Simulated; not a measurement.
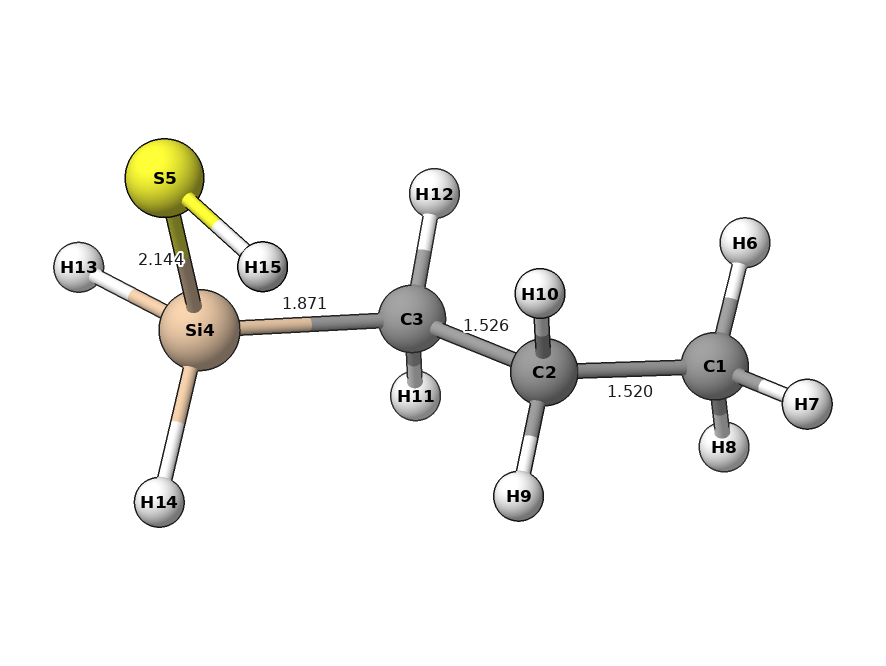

The numbers beside the sticks are distances in Å. Sticks don't show bond order. The geometry was computed by an optimisation with PBE0-D4/def2-TZVP. No frequency run is at hand to confirm it as a minimum.

Assign a bond order to each marked bond.

Answer. C1–C2 single; C2–C3 single; C3–Si4 single; Si4–S5 single.

Write the SMILES.

Answer. CCC[SiH2]S

The PBE0-D4/def2-TZVP relaxation behind this took 12 s of wall time on one NVIDIA H100 GPU, with 2 threads of AMD EPYC 7R13. Shared host and GPU; development build.
